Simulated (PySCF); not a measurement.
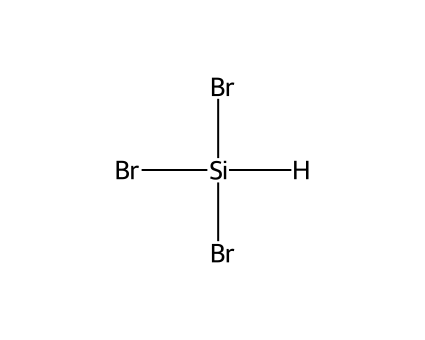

The drawing above gives the connectivity. The computed structure is the end point of a PBE0-D3(BJ)/def2-SVP optimisation. No frequency run is at hand to confirm it as a minimum.

What does the molecule look like in three dimensions?

Formula Br₃HSi. Its SMILES string is `Br[SiH](Br)Br`. Among its groups: Si–H bond. Coordination: 1 Si tetrahedral.

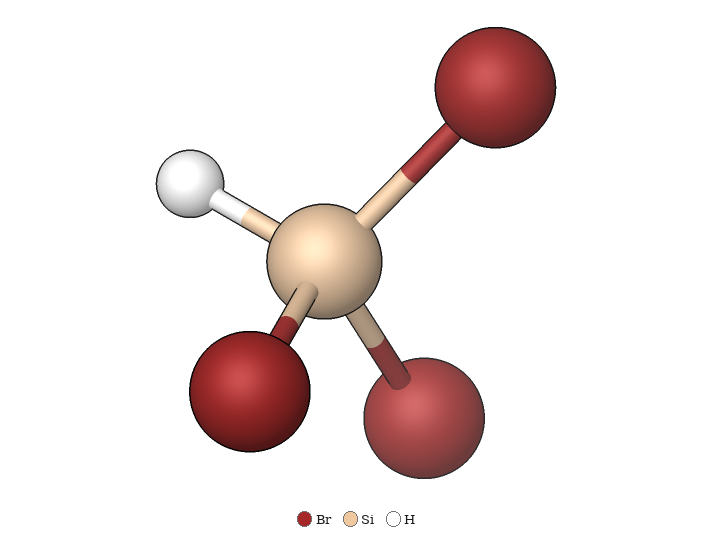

Time and hardware: the PBE0-D3(BJ)/def2-SVP geometry optimisation behind this (5 atoms in its input) took 94 s (wall time) on one thread (processor not recorded).
